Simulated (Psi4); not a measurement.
## PNH4: single-point calculation

The run: single-point calculation of PNH4, multiplicity 3, SMILES N=[PH3]. Method and program: HF/cc-pV(D+d)Z, UHF (Psi4 1.11).

The geometry is that of the parent species in another charge or spin state. The geometry comes from this level: GFN2-xTB.

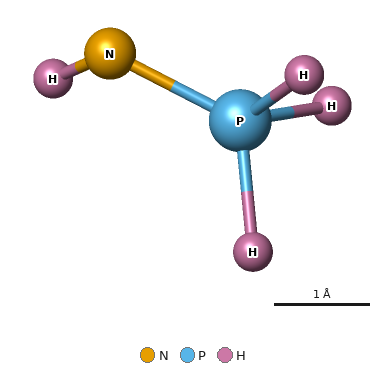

**Figure 1.** The structure (ball-and-stick view, seen at a tilt). Bond lengths as drawn: H–N 1.01 Å, H–P 1.38 to 1.40 Å and N–P 1.54 Å.

**Input (calc.py)**
```python
import psi4

psi4.set_memory('1600 MB')
psi4.set_num_threads(1)
psi4.core.set_output_file('output.dat', False)

molecule = psi4.geometry("""
0 3
N      0.614450    -0.712610     0.868100
P     -0.156770     0.225050    -0.081540
H      1.035260    -1.519270     0.433750
H     -1.299680    -0.179570    -0.781270
H      0.465280     0.930830    -1.118320
H     -0.658550     1.255570     0.679280
symmetry c1
""")

psi4.set_options(dict(reference='uhf', puream=True, scf_type='pk', maxiter=150))

energy_value, wavefunction = psi4.energy('hf/cc-pV(D+d)Z', molecule=molecule, return_wfn=True)
print(f'hf/cc-pV(D+d)Z energy: {energy_value:.10f} Eh')
for k, v in sorted(psi4.core.scalar_variables().items()):
    print(f'{k:45s} {v:18.10f}')
```

Machine: 1 thread of Intel Xeon @ 2.50GHz (Skylake/Cascade Lake), 16 GiB of memory available, shared host.

Launch command:
```bash
python calc.py
```

**Output**
```
=> Loading Basis Set <=

    Name: CC-PV(D+D)Z
    Role: ORBITAL
    Keyword: BASIS

         ---------------------------------------------------------
                                   SCF
                              UHF Reference
                        1 Threads,   1525 MiB Core
         ---------------------------------------------------------

  ==> Geometry <==

    Molecular point group: c1
    Full point group: C1

    Geometry (in Angstrom), charge = 0, multiplicity = 3:

       Center              X                  Y                   Z               Mass
    ------------   -----------------  -----------------  -----------------  -----------------
         N            0.547376224623    -0.661257093024     0.687767634191    14.003074004430
         P           -0.223843775377     0.276402906976    -0.261872365809    30.973761998420
         H            0.968186224623    -1.467917093024     0.253417634191     1.007825032230
         H           -1.366753775377    -0.128217093024    -0.961602365809     1.007825032230
         H            0.398206224623     0.982182906976    -1.298652365809     1.007825032230
         H           -0.725623775377     1.306922906976     0.498947634191     1.007825032230

  Running in c1 symmetry.

  Rotational constants: A =      3.18185  B =      0.53889  C =      0.52543 [cm^-1]
  Rotational constants: A =  95389.37926  B =  16155.61816  C =  15752.02553 [MHz]
  Nuclear repulsion =   66.191009531758780

  Charge       = 0
  Multiplicity = 3
  Electrons    = 26
  Nalpha       = 14
  Nbeta        = 12

  ==> Algorithm <==

  SCF Algorithm Type is PK.
  DIIS enabled.
  MOM disabled.
  Fractional occupation disabled.
  Guess Type is SAD.
  Energy threshold   = 1.00e-06
  Density threshold  = 1.00e-06
  Integral threshold = 1.00e-12

  ==> Primary Basis <==

  Basis Set: CC-PV(D+D)Z
    Blend: CC-PV(D+D)Z
    Number of shells: 27
    Number of basis functions: 57
    Number of Cartesian functions: 60
    Spherical Harmonics?: true
    Max angular momentum: 2

  ==> Integral Setup <==

  Using in-core PK algorithm.
   Calculation information:
      Number of atoms:                   6
      Number of AO shells:              27
      Number of primitives:             93
      Number of atomic orbitals:        60
      Number of basis functions:        57

      Integral cutoff                 1.00e-12
      Number of threads:                 1

  Performing in-core PK
  Using 2734062 doubles for integral storage.
  We computed 71631 shell quartets total.
  Whereas there are 71631 unique shell quartets.

  ==> DiskJK: Disk-Based J/K Matrices <==

    J tasked:                  Yes
    K tasked:                  Yes
    wK tasked:                  No
    Memory [MiB]:             1144
    Schwarz Cutoff:          1E-12

  Minimum eigenvalue in the overlap matrix is 1.2994701722E-02.
  Reciprocal condition number of the overlap matrix is 3.0925630355E-03.
    Using symmetric orthogonalization.

  ==> Pre-Iterations <==

  SCF Guess: Superposition of Atomic Densities via on-the-fly atomic UHF (no occupation information).

   -------------------------
    Irrep   Nso     Nmo
   -------------------------
     A         57      57
   -------------------------
    Total      57      57
   -------------------------

  ==> Iterations <==

                        Total Energy        Delta E     RMS |[F,P]|

   @UHF iter SAD:  -397.23238578584858   -3.97232e+02   0.00000e+00
   @UHF iter   1:  -397.16421029109051    6.81755e-02   6.56570e-03 ADIIS/DIIS
   @UHF iter   2:  -397.25404343212250   -8.98331e-02   4.29638e-03 ADIIS/DIIS
   @UHF iter   3:  -397.28656169285347   -3.25183e-02   1.03818e-03 ADIIS/DIIS
   @UHF iter   4:  -397.29435261303018   -7.79092e-03   3.73353e-04 ADIIS/DIIS
   @UHF iter   5:  -397.29567573504426   -1.32312e-03   1.74249e-04 ADIIS/DIIS
   @UHF iter   6:  -397.29606927867542   -3.93544e-04   9.29921e-05 DIIS
   @UHF iter   7:  -397.29623166269374   -1.62384e-04   5.54331e-05 DIIS
   @UHF iter   8:  -397.29631141709132   -7.97544e-05   3.53776e-05 DIIS
   @UHF iter   9:  -397.29635064756724   -3.92305e-05   2.08118e-05 DIIS
   @UHF iter  10:  -397.29636467960870   -1.40320e-05   9.33102e-06 DIIS
   @UHF iter  11:  -397.29636700299415   -2.32339e-06   3.79109e-06 DIIS
   @UHF iter  12:  -397.29636732358256   -3.20588e-07   1.97533e-06 DIIS
   @UHF iter  13:  -397.29636743754111   -1.13959e-07   8.82846e-07 DIIS
  Energy and wave function converged.

  ==> Post-Iterations <==

   @Spin Contamination Metric:   1.521595547E-02
   @S^2 Expected:                2.000000000E+00
   @S^2 Observed:                2.015215955E+00
   @S   Expected:                1.000000000E+00
   @S   Observed:                1.000000000E+00

    Orbital Energies [Eh]
    ---------------------

    Alpha Occupied:

       1A    -79.989784     2A    -15.590204     3A     -7.528189
       4A     -5.425782     5A     -5.423527     6A     -5.423304
       7A     -1.253789     8A     -0.870359     9A     -0.690329
      10A     -0.612409    11A     -0.598078    12A     -0.494852
      13A     -0.490301    14A     -0.135647

    Alpha Virtual:

      15A      0.170843    16A      0.192597    17A      0.207106
      18A      0.236002    19A      0.435352    20A      0.448149
      21A      0.541158    22A      0.591039    23A      0.622730
      24A      0.663658    25A      0.692808    26A      0.712734
      27A      0.791037    28A      0.852248    29A      0.939740
      30A      0.990920    31A      1.062243    32A      1.133633
      33A      1.171680    34A      1.303710    35A      1.399473
      36A      1.479157    37A      1.498752    38A      1.580185
      39A      1.594261    40A      1.741995    41A      1.828647
      42A      1.833952    43A      1.972286    44A      2.243969
      45A      2.254351    46A      2.259643    47A      2.337659
      48A      2.425001    49A      2.509911    50A      2.546968
      51A      2.802170    52A      3.185304    53A      4.322776
      54A      4.361404    55A      4.429737    56A      4.461575
      57A      4.477574

    Beta Occupied:

       1A    -79.988732     2A    -15.552200     3A     -7.525721
       4A     -5.424552     5A     -5.424080     6A     -5.416377
       7A     -1.115929     8A     -0.831748     9A     -0.643156
      10A     -0.550029    11A     -0.527848    12A     -0.446871

    Beta Virtual:

      13A      0.041834    14A      0.183473    15A      0.199243
      16A      0.235039    17A      0.261537    18A      0.270245
      19A      0.452042    20A      0.464936    21A      0.563236
      22A      0.649485    23A      0.661574    24A      0.677933
      25A      0.725643    26A      0.738749    27A      0.816404
      28A      0.873882    29A      0.970044    30A      1.088747
      31A      1.110190    32A      1.193177    33A      1.203603
      34A      1.345397    35A      1.446352    36A      1.506023
      37A      1.520911    38A      1.601654    39A      1.623633
      40A      1.759636    41A      1.844986    42A      1.845236
      43A      1.993028    44A      2.269794    45A      2.295230
      46A      2.309118    47A      2.385097    48A      2.434302
      49A      2.555386    50A      2.597787    51A      2.839915
      52A      3.207500    53A      4.328024    54A      4.366106
      55A      4.434376    56A      4.465640    57A      4.486502

    Final Occupation by Irrep:
              A
    DOCC [    12 ]
    SOCC [     2 ]
    NA   [    14 ]
    NB   [    12 ]

  @UHF Final Energy:  -397.29636743754111

   => Energetics <=

    Nuclear Repulsion Energy =             66.1910095317587803
    One-Electron Energy =                -679.0008935768305491
    Two-Electron Energy =                 215.5135166075305904
    Total Energy =                       -397.2963674375411074

  UHF NO Occupations:
  HONO-2 :   12  A 1.9972745
  HONO-1 :   13  A 1.0000000
  HONO-0 :   14  A 1.0000000
  LUNO+0 :   15  A 0.0027255
  LUNO+1 :   16  A 0.0021042
  LUNO+2 :   17  A 0.0013781
  LUNO+3 :   18  A 0.0007146

Computation Completed

Properties will be evaluated at   0.000000,   0.000000,   0.000000 [a0]

Properties computed using the SCF density matrix

 Multipole Moments:

 ------------------------------------------------------------------------------------
     Multipole            Electronic (a.u.)      Nuclear  (a.u.)        Total (a.u.)
 ------------------------------------------------------------------------------------

 L = 1.  Multiply by 2.5417464519 to convert [e a0] to [Debye]
 Dipole X            :          0.5253108           -0.4762264            0.0490844
 Dipole Y            :         -0.5120686            0.3972499           -0.1148187
 Dipole Z            :          1.0684728           -1.1746566           -0.1061838
 Magnitude           :                                                    0.1639134

 ------------------------------------------------------------------------------------

	total time  =          3 seconds =       0.05 minutes
```

**Standard output**
```
hf/cc-pV(D+d)Z energy: -397.2963674375 Eh
CURRENT ENERGY                                   -397.2963674375
CURRENT REFERENCE ENERGY                         -397.2963674375
DD SOLVATION ENERGY                                 0.0000000000
HF KINETIC ENERGY                                 397.8898089818
HF POTENTIAL ENERGY                              -795.1861764193
HF TOTAL ENERGY                                  -397.2963674375
HF VIRIAL RATIO                                     1.9985085279
NUCLEAR REPULSION ENERGY                           66.1910095318
ONE-ELECTRON ENERGY                              -679.0008935768
PCM POLARIZATION ENERGY                             0.0000000000
PE ENERGY                                           0.0000000000
SCF ITERATION ENERGY                             -397.2963674375
SCF ITERATIONS                                     13.0000000000
SCF TOTAL ENERGY                                 -397.2963674375
TWO-ELECTRON ENERGY                               215.5135166075
```

**Summary**

```csv
quantity,value
outcome,converged
total energy,−397.296367 hartree
basis functions,57
⟨S²⟩,2.015
dipole moment,0.42 D
wall time,4.8 s
peak memory,0.3 GiB
```
